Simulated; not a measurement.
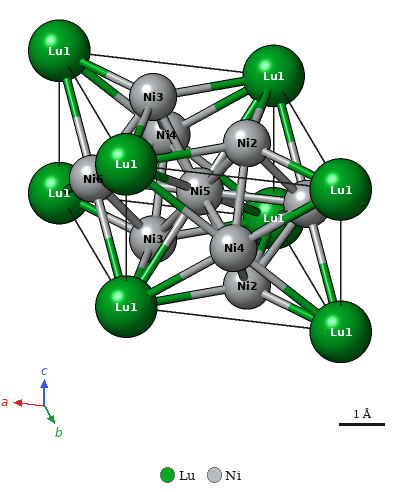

Figure 1. The structure (ball-and-stick view of the cell of the calculation, seen at an oblique angle; atoms are numbered from 1 in the order of the input). An atom can appear more than once, as a periodic image.

**Single-point calculation, with input and output: LuNi5 (part 1 of 2)**

The run: single-point calculation of LuNi5 (6 atoms in the cell). Method and program: DFT PBE, scalar-relativistic, plane waves, PAW, spin-polarised.

The structure was built on a prototype by a generator; it need not be a known phase. Figures and captions count atoms from 1; the log counts them from 0 in places.

Input
```yaml
crystal:
  lattice:
    - [4.9466113, 0.0, 0.0]
    - [-2.47330565, 4.28389105, 0.0]
    - [0.0, 0.0, 3.82824701]
  atoms:
    - { symbol: Lu, position: [0.0, 0.0, 0.0] }
    - { symbol: Ni, position: [0.3333333333, 0.6666666667, 0.0], spin: 0.8 }
    - { symbol: Ni, position: [0.6666666667, 0.3333333333, 0.0], spin: 0.8 }
    - { symbol: Ni, position: [0.5, 0.0, 0.5], spin: 0.8 }
    - { symbol: Ni, position: [0.5, 0.5, 0.5], spin: 0.8 }
    - { symbol: Ni, position: [0.0, 0.5, 0.5], spin: 0.8 }
basis:
  ecutwfc: 420
kpoints:
  mp_grid: { grid: [6, 6, 6] }
hamiltonian:
  xc: pbe
scf:
  occupations: { method: gaussian, width: 0.1 }
  lower_state_search: "off"
output:
  forces: true
  stress: true
  eigenvalues: true
  populations: true
magnetization:
  spin_polarized: true
```

Run as:
```bash
dft run input.yaml --threads 8 --pin off --max-ram 14336MiB --backend cpu --events-out ev --progress --plain --runs-dir out
```

Log
```
Lu: projections on atomic orbitals take those of the free atom [Kr 4d10] 4f14 5s2 5p6 5d1 6s2, of charge +0.00 (hamiltonian.pseudopotentials.projection_atoms); the dataset's partial waves leave at most 5.1e-5 of an orbital's norm unspanned inside its sphere
Engine: dft, x86_64-unknown-linux-gnu
Pseudopotentials: kind: paw
Pseudopotential: Lu, paw, valence charge 25, recommended cutoff 420 eV (normal), Lu.paw
Pseudopotential: Ni, paw, valence charge 18, recommended cutoff 420 eV (normal), Ni.paw
Functional definition: PBE
  parameter kappa = 0.804
  parameter beta = 0.06672455060314922
  exchange = pbe_x(kappa = kappa, mu = beta*pi^2/3)
  correlation = pbe_c(beta = beta)
Crystal: 6 atoms, lattice volume = 81.123 Å³
Basis set: ecut = 420 eV, 1615 PW (Γ), exchange–correlation on 72×72×54 points (8 copies of the dense FFT grid, shifted against one another)
Bands: 72, of which v1, the nominal top of the filled ones, is band 58 counted from 1 (57 counted from 0)
Symmetry: 24 space group operations
Space group: P6/mmm (ITA 191), of the structure as read, at distance tolerance 4.3e-5 Å
Magnetic group: BNS 191.233 (UNI 1463), of the structure as read, at distance tolerance 4.3e-5 Å
k-points: 28 of 216
Non-local potential: Lu, projectors of the file, l = 0: 3, l = 1: 2, l = 2: 2, l = 3: 3
Non-local potential: Ni, projectors of the file, l = 0: 3, l = 1: 2, l = 2: 3, l = 3: 1
PAW form: soft (Blöchl's): semilocal exchange-correlation on the pseudo side does not see the compensation charge
PAW one-centre angular grid: Lu, 590 points (default); XC on 64 Gauss nodes
PAW one-centre angular grid: Ni, 590 points (default); XC on 64 Gauss nodes
Initial density: superposition of atomic densities (chi_scale 0.1, normalization cell, long waves kept (reshape's long-wave potential 0.00 eV rms))
Starting moments: Σ|m| = 4 μB on 5 of 6 sites
Initial wavefunctions: pseudopotential atomic-orbital guess
Functional: x = pbe(κ = 0.804, μ = 0.2195149727645171), c = pbe(β = 0.06672455060314922)
iter 1 solved again at ethr=2.42e-3 eV; its pass at ethr=3.10e-3 eV (dr2=2.78e0 eV) is discarded
SCF iter   1: F=—  HF=-43933.101075 eV  |F-HF|=—  |Δ(HF+E_count)|=         —  Δρ=4.70e-2 (↑4.70e-2 ↓4.15e-2)  dr2=2.78e0  dr2_m=4.65e-1  M=2.459 μB ∫|m|=2.837 μB  β_m=0.30  ethr=2.42e-3  ⟨swp⟩=1.4  Hψ=21544  notcnv=0
preconditioner: auto → Kerker (q_TF=auto, 2.892 Å⁻¹)  [metal: Δε(μ)=0.004 eV  Ē_g=10.154 eV  σ=0.100 eV  W_gap=0.02  n_scr=26 (ndim 8)  ℏωp=35.2 eV  f_vac=0.000  D(μ)=5.18/eV (n_scr^D=58)]
spin=Collinear: Kerker preconditioning applied to the charge; magnetization (m = ρ↑ − ρ↓) channel mixes plain (no charge-response kernel on spin).
SCF iter   2: F=—  HF=-43932.924159 eV  |F-HF|=—  |Δ(HF+E_count)|=   1.77e-1  Δρ=4.65e-2 (↑2.44e-2 ↓4.65e-2)  dr2=1.90e0  dr2_m=4.31e-1  M=2.078 μB ∫|m|=2.511 μB  β_m=0.30  ethr=2.41e-3  ⟨swp⟩=3.1  Hψ=8005  notcnv=0
SCF iter   3: F=—  HF=-43932.888417 eV  |F-HF|=—  |Δ(HF+E_count)|=   3.57e-2  Δρ=3.16e-2 (↑1.58e-2 ↓3.16e-2)  dr2=8.89e-1  dr2_m=2.64e-1  M=2.022 μB ∫|m|=2.488 μB  β_m=0.30  ethr=1.65e-3  ⟨swp⟩=2.9  Hψ=7464  notcnv=0  defer=362
SCF iter   4: F=—  HF=-43932.889481 eV  |F-HF|=—  |Δ(HF+E_count)|=   1.06e-3  Δρ=1.92e-2 (↑1.47e-2 ↓1.92e-2)  dr2=3.57e-1  dr2_m=1.42e-1  M=1.961 μB ∫|m|=2.434 μB  β_m=0.30  ethr=7.73e-4  ⟨swp⟩=2.8  Hψ=5432  notcnv=0  defer=362
SCF iter   5: F=—  HF=-43932.863883 eV  |F-HF|=—  |Δ(HF+E_count)|=   2.56e-2  Δρ=1.29e-2 (↑1.29e-2 ↓1.29e-2)  dr2=1.22e-1  dr2_m=9.25e-2  M=1.906 μB ∫|m|=2.379 μB  β_m=0.30  ethr=3.10e-4  ⟨swp⟩=3.0  Hψ=7356  notcnv=0  defer=370
SCF iter   6: F=—  HF=-43932.881943 eV  |F-HF|=—  |Δ(HF+E_count)|=   1.81e-2  Δρ=1.66e-2 (↑7.23e-3 ↓1.66e-2)  dr2=2.16e-1  dr2_m=6.26e-2  M=1.881 μB ∫|m|=2.355 μB  β_m=0.30  ethr=1.06e-4  ⟨swp⟩=3.0  Hψ=8156  notcnv=0  defer=370
SCF iter   7: F=—  HF=-43932.853125 eV  |F-HF|=—  |Δ(HF+E_count)|=   2.88e-2  Δρ=9.95e-3 (↑9.95e-3 ↓3.74e-3)  dr2=2.86e-2  dr2_m=3.15e-2  M=1.860 μB ∫|m|=2.337 μB  β_m=0.30  ethr=1.06e-4  ⟨swp⟩=2.5  Hψ=6983  notcnv=0  defer=368
SCF iter   8: F=—  HF=-43932.859410 eV  |F-HF|=—  |Δ(HF+E_count)|=   6.28e-3  Δρ=8.23e-3 (↑8.23e-3 ↓3.11e-3)  dr2=2.11e-2  dr2_m=2.14e-2  M=1.832 μB ∫|m|=2.307 μB  β_m=0.30  ethr=2.48e-5  ⟨swp⟩=2.1  Hψ=5845  notcnv=0  defer=368
SCF iter   9: F=—  HF=-43932.858848 eV  |F-HF|=—  |Δ(HF+E_count)|=   5.62e-4  Δρ=4.70e-3 (↑4.51e-3 ↓4.70e-3)  dr2=8.97e-4  dr2_m=1.54e-2  M=1.805 μB ∫|m|=2.276 μB  β_m=0.30  ethr=1.84e-5  ⟨swp⟩=2.2  Hψ=5807  notcnv=0  defer=368
Mixer restart at iter 9: flushing history
spin-set hold released at iteration 9 (site moments contracting): the magnetisation degrees of freedom join the quasi-Newton model from the next iteration; the mixer history was flushed
SCF iter  10: F=—  HF=-43932.860245 eV  |F-HF|=—  |Δ(HF+E_count)|=   1.40e-3  Δρ=4.36e-3 (↑3.48e-3 ↓4.36e-3)  dr2=4.56e-4  dr2_m=1.13e-2  M=1.780 μB ∫|m|=2.248 μB  β_m=0.57  ethr=7.80e-7  ⟨swp⟩=2.7  Hψ=7222  notcnv=0  defer=368
SCF iter  11: F=—  HF=-43932.866106 eV  |F-HF|=—  |Δ(HF+E_count)|=   5.86e-3  Δρ=3.76e-3 (↑3.76e-3 ↓1.01e-3)  dr2=8.91e-3  dr2_m=2.50e-3  M=1.708 μB ∫|m|=2.156 μB  β_m=0.53  ethr=3.96e-7  ⟨swp⟩=3.1  Hψ=10078  notcnv=0  defer=368
SCF iter  12: F=—  HF=-43932.863723 eV  |F-HF|=—  |Δ(HF+E_count)|=   2.38e-3  Δρ=1.43e-3 (↑7.92e-4 ↓1.43e-3)  dr2=1.38e-3  dr2_m=6.09e-4  M=1.639 μB ∫|m|=2.068 μB  β_m=0.63  ethr=3.96e-7  ⟨swp⟩=3.0  Hψ=8937  notcnv=0  defer=368
SCF iter  13: F=—  HF=-43932.864007 eV  |F-HF|=—  |Δ(HF+E_count)|=   2.84e-4  Δρ=1.53e-3 (↑1.16e-3 ↓1.53e-3)  dr2=3.53e-3  dr2_m=2.31e-4  M=1.628 μB ∫|m|=2.044 μB  β_m=0.58  ethr=3.96e-7  ⟨swp⟩=3.0  Hψ=7551  notcnv=0  defer=366
SCF iter  14: F=—  HF=-43932.864217 eV  |F-HF|=—  |Δ(HF+E_count)|=   2.10e-4  Δρ=1.36e-3 (↑1.36e-3 ↓8.05e-4)  dr2=2.04e-3  dr2_m=1.57e-4  M=1.611 μB ∫|m|=2.018 μB  β_m=0.49  ethr=3.96e-7  ⟨swp⟩=2.1  Hψ=6731  notcnv=0  defer=366
SCF iter  15: F=—  HF=-43932.864135 eV  |F-HF|=—  |Δ(HF+E_count)|=   8.15e-5  Δρ=8.94e-4 (↑8.94e-4 ↓4.09e-4)  dr2=7.76e-4  dr2_m=6.46e-5  M=1.601 μB ∫|m|=1.999 μB  β_m=0.75  ethr=3.96e-7  ⟨swp⟩=2.1  Hψ=6342  notcnv=0  defer=366
SCF iter  16: F=—  HF=-43932.864120 eV  |F-HF|=—  |Δ(HF+E_count)|=   1.49e-5  Δρ=3.33e-4 (↑3.33e-4 ↓2.02e-4)  dr2=1.33e-4  dr2_m=7.55e-6  M=1.585 μB ∫|m|=1.971 μB  β_m=0.70  ethr=3.96e-7  ⟨swp⟩=1.7  Hψ=5028  notcnv=0  defer=366
SCF iter  17: F=—  HF=-43932.864111 eV  |F-HF|=—  |Δ(HF+E_count)|=   9.43e-6  Δρ=5.30e-5 (↑2.32e-5 ↓5.30e-5)  dr2=1.54e-6  dr2_m=7.95e-7  M=1.577 μB ∫|m|=1.958 μB  β_m=0.85  ethr=1.16e-7  ⟨swp⟩=2.3  Hψ=6193  notcnv=0  defer=366
SCF iter  18: F=—  HF=-43932.864108 eV  |F-HF|=—  |Δ(HF+E_count)|=   2.63e-6  Δρ=5.96e-5 (↑3.59e-5 ↓5.96e-5)  dr2=5.78e-6  dr2_m=1.97e-7  M=1.574 μB ∫|m|=1.954 μB  β_m=0.85  ethr=1.34e-9  ⟨swp⟩=2.9  Hψ=8298  notcnv=0  defer=366
iter 19 met the thresholds in force, and the SCF goes on: an eigenvalue changes by 0.82 meV, over its tolerance of 0.50 meV (output.eigenvalues, Limitations)
SCF iter  19: F=-43932.864108 eV  HF=-43932.864108 eV  |F-HF|=7.18e-8  |Δ(HF+E_count)|=   3.41e-7  Δρ=6.30e-6 (↑4.42e-6 ↓6.30e-6)  dr2=9.54e-8  dr2_m=1.27e-9  M=1.573 μB ∫|m|=1.953 μB  β_m=0.93  ethr=8.70e-11  ⟨swp⟩=12.0  Hψ=25283  notcnv=0
iter 20 met the thresholds in force, and the SCF goes on: an eigenvalue changes by 0.53 meV, over its tolerance of 0.50 meV (output.eigenvalues, Limitations)
SCF iter  20: F=-43932.864108 eV  HF=-43932.864108 eV  |F-HF|=2.46e-8  |Δ(HF+E_count)|=   1.08e-8  Δρ=3.97e-6 (↑2.50e-6 ↓3.97e-6)  dr2=3.03e-8  dr2_m=5.78e-10  M=1.574 μB ∫|m|=1.954 μB  β_m=1.00  ethr=8.30e-11  ⟨swp⟩=3.7  Hψ=15334  notcnv=0
Mixer restart at iter 20: flushing history
SCF iter  21: F=-43932.864105 eV  HF=-43932.864108 eV  |F-HF|=3.33e-6  |Δ(HF+E_count)|=   2.23e-7  Δρ=4.48e-5 (↑2.72e-5 ↓4.48e-5)  dr2=3.43e-6  dr2_m=6.05e-8  M=1.573 μB ∫|m|=1.953 μB  β_m=1.00  ethr=2.63e-11  ⟨swp⟩=3.0  Hψ=7721  notcnv=0  κ⁻¹=1.0e0(r=1)
SCF iter  22: F=-43932.864107 eV  HF=-43932.864108 eV  |F-HF|=2.58e-7  |Δ(HF+E_count)|=   2.05e-7  Δρ=1.10e-5 (↑8.81e-6 ↓1.10e-5)  dr2=2.70e-7  dr2_m=3.91e-9  M=1.574 μB ∫|m|=1.954 μB  β_m=1.00  ethr=2.63e-11  ⟨swp⟩=2.9  Hψ=7521  notcnv=0  κ⁻¹=1.4e-2(r=2)
SCF iter  23: F=-43932.864108 eV  HF=-43932.864108 eV  |F-HF|=2.18e-8  |Δ(HF+E_count)|=   1.90e-8  Δρ=3.44e-6 (↑3.02e-6 ↓3.44e-6)  dr2=2.42e-8  dr2_m=7.10e-11  M=1.574 μB ∫|m|=1.954 μB  ethr=2.63e-11  ⟨swp⟩=3.8  Hψ=16473  notcnv=0
SCF 1 converged in 23 iterations: F = -43932.864108 eV  dr2 = 2.42e-8
  greatest PAW one-centre occupation: 1.001 electrons in one spin orbital (limit 2), on the Ni atom at site 2 (counted from 0), in its partial waves of l = 1
```

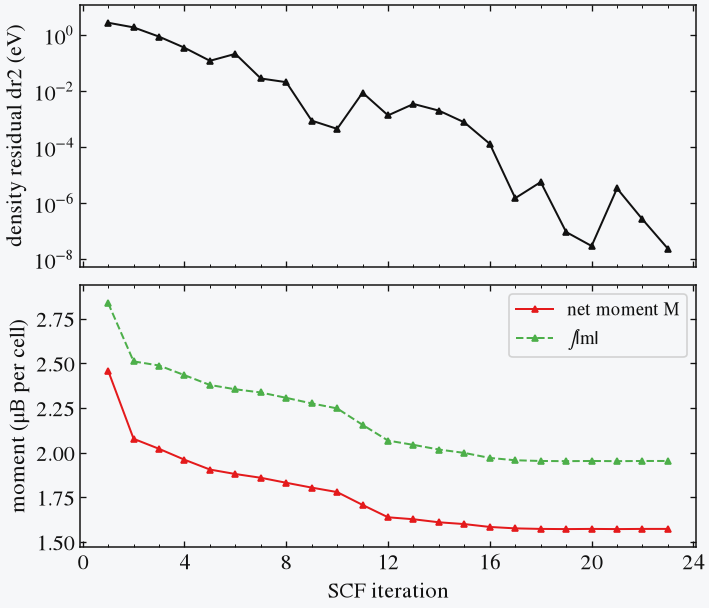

Figure 2. Convergence of the self-consistent field: density residual dr2 and magnetic moment against the SCF iteration. The residual falls unevenly and jumps up by a factor of two or more 4 times on the way down. The net moment goes from 2.5 to 1.6 μB per cell.

```
SCF converged after 23 iterations
an eigenvalue changed by more than its tolerance at an iteration that met the thresholds in force, so the SCF went on 2 times, its first undamped step at iteration 20: the last check found none over its tolerance
Magnetization: 1.5735 μB (58.2868 up, 56.7132 down)
Absolute magnetization: 1.9561 μB (∫|ρ↑−ρ↓|, with the PAW one-centre terms)
Spin contamination: 0.0246 ħ² per cell (⟨S²⟩ above its minimum at these occupations)
Per-site moments (μB) at R_I (Å): [(-0.033283839533992304, 1.1780700385364853), (0.2857326964014384, 0.9850849852322606), (0.2857326964014384, 0.9850849852322606), (0.39495506522365065, 0.9850849852322606), (0.39495506522365137, 0.9850849852322607), (0.3949550652236514, 0.9850849852322606)]
Free energy (F): -43932.864108 eV
Harris-Foulkes:  -43932.864108 eV  (|F-HF|=2.18e-8)
Internal energy: -43932.833203 eV  (E = F + TS)
E sigma→0 (E₀):  -43932.848655 eV
Entropy (-TS):   -0.030905 eV (-5.151 meV/atom)
Fermi energy:    16.949146 eV
```

Time and hardware: the PBE single point behind this (6 atoms in its input) took 4.5 s (wall time) on 8 threads of Intel Xeon 6975P-C (Granite Rapids), with a peak memory of 0.81 GiB. The host was shared, and the program was a development build.
